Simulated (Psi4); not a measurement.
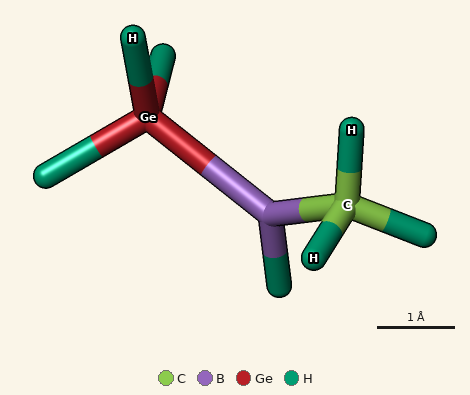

*The structure as given in the input (stick view, seen at a tilt). Sticks mark near contacts.*

Bond lengths as drawn: B–C 1.55 Å, B–Ge 2.07 Å, B–H 1.21 Å, C–H 1.10 to 1.11 Å and Ge–H 1.54 to 1.55 Å.

CH7BGe (charge +1): single-point calculation

System: CH7BGe, charge +1, multiplicity 2.
Method: PBE0/def2-SVPD, UKS (Psi4 1.11).

The geometry was optimised with PBE0/def2-SVPD.

**Input file (ch7bge.py)**
```python
import psi4

psi4.set_memory('1600 MB')
psi4.set_num_threads(1)
psi4.core.set_output_file('output.dat', False)

molecule = psi4.geometry("""
1 2
C     -1.218533     0.853151    -0.584351
B     -0.018154    -0.122446    -0.718209
Ge     1.113121    -0.785845     0.882633
H     -1.982501     0.754228    -1.369564
H     -0.742998     1.842582    -0.764009
H     -1.689456     0.918608     0.406055
H      0.326800    -0.482851    -1.821468
H      0.931044    -2.311612     1.043793
H      0.731673    -0.137862     2.229927
H      2.621530    -0.550947     0.659200
symmetry c1
""")

psi4.set_options({
    'reference': 'uks',
})

energy_value, wavefunction = psi4.energy('pbe0/def2-SVPD', return_wfn=True)
print(f'total energy {energy_value:.8f} hartree = {energy_value * 27.211386:.5f} eV')
```

Hardware: 1 thread of Intel Xeon (Granite Rapids), 64 GiB of memory available, shared host.

Launch command:
```bash
python ch7bge.py
```

**Log**
```
=> Loading Basis Set <=

    Name: DEF2-SVPD
    Role: ORBITAL
    Keyword: BASIS

         ---------------------------------------------------------
                                   SCF
                              UKS Reference
                        1 Threads,   1525 MiB Core
         ---------------------------------------------------------

  ==> Geometry <==

    Molecular point group: c1
    Full point group: C1

    Geometry (in Angstrom), charge = 1, multiplicity = 2:

       Center              X                  Y                   Z               Mass
    ------------   -----------------  -----------------  -----------------  -----------------
         C           -1.869188524475     1.325991329293    -1.072045273205    12.000000000000
         B           -0.668809524475     0.350394329293    -1.205903273205    11.009305360000
         GE           0.462465475525    -0.313004670707     0.394938726795    73.921177761000
         H           -2.633156524475     1.227068329293    -1.857258273205     1.007825032230
         H           -1.393653524475     2.315422329293    -1.251703273205     1.007825032230
         H           -2.340111524475     1.391448329293    -0.081639273205     1.007825032230
         H           -0.323855524475    -0.010010670707    -2.309162273205     1.007825032230
         H            0.280388475525    -1.838771670707     0.556098726795     1.007825032230
         H            0.081017475525     0.334978329293     1.742232726795     1.007825032230
         H            1.970874475525    -0.078106670707     0.171505726795     1.007825032230

  Running in c1 symmetry.

  Rotational constants: A =      0.90832  B =      0.10246  C =      0.09694 [cm^-1]
  Rotational constants: A =  27230.77422  B =   3071.69727  C =   2906.24010 [MHz]
  Nuclear repulsion =  160.034879789861066

  Charge       = 1
  Multiplicity = 2
  Electrons    = 49
  Nalpha       = 25
  Nbeta        = 24

  ==> Algorithm <==

  SCF Algorithm Type is DF.
  DIIS enabled.
  MOM disabled.
  Fractional occupation disabled.
  Guess Type is SAD.
  Energy threshold   = 1.00e-06
  Density threshold  = 1.00e-06
  Integral threshold = 1.00e-12

  ==> Primary Basis <==

  Basis Set: DEF2-SVPD
    Blend: DEF2-SVPD
    Number of shells: 58
    Number of basis functions: 134
    Number of Cartesian functions: 142
    Spherical Harmonics?: true
    Max angular momentum: 2

  ==> DFT Potential <==

   => LibXC <=

    Version 7.1.2

   => Composite Functional: PBE0 <=

    PBE0 Hyb-GGA Exchange-Correlation Functional

    Deriv               =              1
    GGA                 =           TRUE
    Meta                =          FALSE

    Exchange Hybrid     =           TRUE
    MP2 Hybrid          =          FALSE

   => Exchange Functionals <=

    0.7500   Perdew, Burke & Ernzerhof

   => Exact (HF) Exchange <=

    0.2500               HF

   => Correlation Functionals <=

    1.0000   Perdew, Burke & Ernzerhof

   => LibXC Density Thresholds  <==

    XC_HYB_GGA_XC_PBEH:  1.00E-15

   => Molecular Quadrature <=

    Radial Scheme          =       TREUTLER
    Pruning Scheme         =           NONE
    Nuclear Scheme         =       TREUTLER

    Blocking Scheme        =         OCTREE
    BS radius alpha        =              1
    Pruning alpha          =              1
    Radial Points          =             75
    Spherical Points       =            302
    Total Points           =         217141
    Total Blocks           =           1669
    Max Points             =            256
    Max Functions          =            132
    Weights Tolerance      =       1.00E-15

   => Loading Basis Set <=

    Name: (DEF2-SVPD AUX)
    Role: JKFIT
    Keyword: DF_BASIS_SCF

  ==> Integral Setup <==

  DFHelper Memory: AOs need 0.078 GiB; user supplied 0.428 GiB.
  SCF_SUBTYPE=INCORE selected. In-core MEM_DF algorithm will be used.
  Using in-core AOs.

  ==> MemDFJK: Density-Fitted J/K Matrices <==

    J tasked:                   Yes
    K tasked:                   Yes
    wK tasked:                   No
    Memory [MiB]:               438
    Algorithm:                 Core
    Schwarz Cutoff:           1E-12
    Mask sparsity (%):       1.2586
    Fitting Condition:        1E-10

   => Auxiliary Basis Set <=

  Basis Set: (DEF2-SVPD AUX)
    Blend: DEF2-UNIVERSAL-JKFIT
    Number of shells: 152
    Number of basis functions: 542
    Number of Cartesian functions: 689
    Spherical Harmonics?: true
    Max angular momentum: 5

  Cached 100.0% of DFT collocation blocks in 0.689 [GiB].

  Minimum eigenvalue in the overlap matrix is 2.9565207247E-04.
  Reciprocal condition number of the overlap matrix is 3.2710527959E-05.
    Using symmetric orthogonalization.

  ==> Pre-Iterations <==

  SCF Guess: Superposition of Atomic Densities via on-the-fly atomic UHF (no occupation information).

   -------------------------
    Irrep   Nso     Nmo
   -------------------------
     A        134     134
   -------------------------
    Total     134     134
   -------------------------

  ==> Iterations <==

                           Total Energy        Delta E     RMS |[F,P]|

   @DF-UKS iter SAD: -2139.79364533065882   -2.13979e+03   0.00000e+00
   @DF-UKS iter   1: -2141.58786628644066   -1.79422e+00   1.84804e-02 ADIIS/DIIS
   @DF-UKS iter   2: -2137.16839750694135    4.41947e+00   4.35795e-02 ADIIS/DIIS
   @DF-UKS iter   3: -2143.01436855085331   -5.84597e+00   4.22902e-03 ADIIS/DIIS
   @DF-UKS iter   4: -2143.08455674438665   -7.01882e-02   1.63897e-03 ADIIS/DIIS
   @DF-UKS iter   5: -2143.11188056410720   -2.73238e-02   1.86470e-04 ADIIS/DIIS
   @DF-UKS iter   6: -2143.11241168181186   -5.31118e-04   8.98277e-05 DIIS
   @DF-UKS iter   7: -2143.11260767995509   -1.95998e-04   3.65775e-05 DIIS
   @DF-UKS iter   8: -2143.11272824319212   -1.20563e-04   1.91206e-05 DIIS
   @DF-UKS iter   9: -2143.11277335793966   -4.51147e-05   8.03996e-06 DIIS
   @DF-UKS iter  10: -2143.11277915536402   -5.79742e-06   3.07765e-06 DIIS
   @DF-UKS iter  11: -2143.11277972510516   -5.69741e-07   7.35816e-07 DIIS
  Energy and wave function converged.

  ==> Post-Iterations <==

   Electrons on quadrature grid:
      Nalpha   =   24.9999915437 ; deviation = -8.456e-06
      Nbeta    =   23.9999903613 ; deviation = -9.639e-06
      Ntotal   =   48.9999819050 ; deviation = -1.809e-05

   @Spin Contamination Metric:   2.815402987E-03
   @S^2 Expected:                7.500000000E-01
   @S^2 Observed:                7.528154030E-01
   @S   Expected:                5.000000000E-01
   @S   Observed:                5.000000000E-01

    Orbital Energies [Eh]
    ---------------------

    Alpha Occupied:

       1A   -399.294623     2A    -50.135711     3A    -44.631821
       4A    -44.629129     5A    -44.628951     6A    -10.441509
       7A     -7.088174     8A     -6.517241     9A     -4.679797
      10A     -4.670865    11A     -4.670399    12A     -1.474908
      13A     -1.471296    14A     -1.470927    15A     -1.463897
      16A     -1.463872    17A     -0.945355    18A     -0.822087
      19A     -0.714746    20A     -0.651381    21A     -0.627802
      22A     -0.593244    23A     -0.563300    24A     -0.556319
      25A     -0.553284

    Alpha Virtual:

      26A     -0.301608    27A     -0.160903    28A     -0.149545
      29A     -0.142116    30A     -0.133128    31A     -0.104724
      32A     -0.095089    33A     -0.085782    34A     -0.054549
      35A     -0.045788    36A     -0.038433    37A     -0.035161
      38A     -0.024184    39A     -0.015822    40A     -0.009233
      41A      0.004161    42A      0.009197    43A      0.023271
      44A      0.036094    45A      0.054150    46A      0.066663
      47A      0.069938    48A      0.083338    49A      0.096265
      50A      0.104539    51A      0.122525    52A      0.128151
      53A      0.142929    54A      0.150526    55A      0.162372
      56A      0.175761    57A      0.182176    58A      0.195103
      59A      0.197207    60A      0.207313    61A      0.217389
      62A      0.221776    63A      0.231549    64A      0.235768
      65A      0.248264    66A      0.250593    67A      0.255517
      68A      0.270551    69A      0.281402    70A      0.300665
      71A      0.318591    72A      0.342125    73A      0.349238
      74A      0.362918    75A      0.392309    76A      0.402207
      77A      0.421284    78A      0.436411    79A      0.455954
      80A      0.467420    81A      0.479229    82A      0.494619
      83A      0.510926    84A      0.547092    85A      0.571340
      86A      0.577722    87A      0.623956    88A      0.653795
      89A      0.731285    90A      0.745901    91A      0.759534
      92A      0.815137    93A      0.834895    94A      0.854742
      95A      0.870546    96A      0.886999    97A      0.924030
      98A      0.972425    99A      1.017461   100A      1.112322
     101A      1.214612   102A      1.249705   103A      1.351039
     104A      1.408700   105A      1.421733   106A      1.439841
     107A      1.478996   108A      1.501943   109A      1.525117
     110A      1.596412   111A      1.660760   112A      1.683094
     113A      1.687008   114A      1.714382   115A      1.728147
     116A      1.751861   117A      1.781970   118A      1.830870
     119A      1.866363   120A      1.886208   121A      1.919930
     122A      2.027780   123A      2.214805   124A      2.285262
     125A      2.336886   126A      2.383901   127A      2.410180
     128A      2.448545   129A      2.534311   130A      2.554364
     131A      2.568452   132A      2.616381   133A      2.887469
     134A      2.895652

    Beta Occupied:

       1A   -399.293982     2A    -50.135363     3A    -44.630278
       4A    -44.628907     5A    -44.628712     6A    -10.440384
       7A     -7.082733     8A     -6.516062     9A     -4.676038
      10A     -4.670594    11A     -4.670109    12A     -1.470596
      13A     -1.469268    14A     -1.468879    15A     -1.463710
      16A     -1.463675    17A     -0.936692    18A     -0.791901
      19A     -0.692366    20A     -0.631205    21A     -0.623098
      22A     -0.585022    23A     -0.554847    24A     -0.544496

    Beta Virtual:

      25A     -0.442123    26A     -0.289930    27A     -0.153826
      28A     -0.141879    29A     -0.129417    30A     -0.126247
      31A     -0.099957    32A     -0.088184    33A     -0.081981
      34A     -0.051382    35A     -0.040570    36A     -0.034148
      37A     -0.030927    38A     -0.020868    39A     -0.013321
      40A     -0.001518    41A      0.008065    42A      0.012806
      43A      0.030408    44A      0.041552    45A      0.058938
      46A      0.070342    47A      0.073884    48A      0.086649
      49A      0.099666    50A      0.107010    51A      0.124328
      52A      0.133125    53A      0.148519    54A      0.153608
      55A      0.166868    56A      0.178342    57A      0.186237
      58A      0.198916    59A      0.200854    60A      0.211983
      61A      0.220702    62A      0.225849    63A      0.235836
      64A      0.239684    65A      0.250756    66A      0.254083
      67A      0.260102    68A      0.273130    69A      0.284176
      70A      0.303761    71A      0.323187    72A      0.345355
      73A      0.352072    74A      0.366831    75A      0.395623
      76A      0.406976    77A      0.429651    78A      0.441521
      79A      0.463012    80A      0.479670    81A      0.483604
      82A      0.502723    83A      0.519604    84A      0.549792
      85A      0.575574    86A      0.583719    87A      0.639915
      88A      0.658663    89A      0.736211    90A      0.754635
      91A      0.770243    92A      0.818283    93A      0.842115
      94A      0.858267    95A      0.875675    96A      0.894496
      97A      0.932247    98A      0.975663    99A      1.034125
     100A      1.122916   101A      1.237025   102A      1.258881
     103A      1.367260   104A      1.414770   105A      1.427632
     106A      1.446185   107A      1.485054   108A      1.508819
     109A      1.531908   110A      1.603490   111A      1.669872
     112A      1.689824   113A      1.696482   114A      1.722367
     115A      1.736280   116A      1.762806   117A      1.789007
     118A      1.838381   119A      1.873703   120A      1.893372
     121A      1.923611   122A      2.040393   123A      2.220546
     124A      2.295878   125A      2.340250   126A      2.389006
     127A      2.421566   128A      2.452729   129A      2.538308
     130A      2.564047   131A      2.573314   132A      2.622007
     133A      2.891541   134A      2.900537

    Final Occupation by Irrep:
              A
    DOCC [    24 ]
    SOCC [     1 ]
    NA   [    25 ]
    NB   [    24 ]

  @DF-UKS Final Energy: -2143.11277972510516

   => Energetics <=

    Nuclear Repulsion Energy =            160.0348797898610655
    One-Electron Energy =               -3289.6052593945705667
    Two-Electron Energy =                1054.7219176579890245
    DFT Exchange-Correlation Energy =     -68.2643177783843527
    Empirical Dispersion Energy =           0.0000000000000000
    VV10 Nonlocal Energy =                  0.0000000000000000
    Total Energy =                      -2143.1127797251051561

  UHF NO Occupations:
  HONO-2 :   23  A 1.9995877
  HONO-1 :   24  A 1.9993355
  HONO-0 :   25  A 1.0000000
  LUNO+0 :   26  A 0.0006645
  LUNO+1 :   27  A 0.0004123
  LUNO+2 :   28  A 0.0001212
  LUNO+3 :   29  A 0.0000649

Computation Completed

Properties will be evaluated at   0.000000,   0.000000,   0.000000 [a0]

Properties computed using the SCF density matrix

 Multipole Moments:

 ------------------------------------------------------------------------------------
     Multipole            Electronic (a.u.)      Nuclear  (a.u.)        Total (a.u.)
 ------------------------------------------------------------------------------------

 L = 1.  Multiply by 2.5417464519 to convert [e a0] to [Debye]
 Dipole X            :          6.9277715           -7.7833666           -0.8555951
 Dipole Y            :         -5.1125682            5.7330482            0.6204800
 Dipole Z            :          4.4753843           -5.3926636           -0.9172792
 Magnitude           :                                                    1.3994426

 ------------------------------------------------------------------------------------

	total time  =         15 seconds =       0.25 minutes
```

**Results in brief**

- outcome: converged
- total energy: −2143.112780 hartree
- basis functions: 134
- ⟨S²⟩: 0.753
- wall time: 17 s
- peak memory: 1 GiB
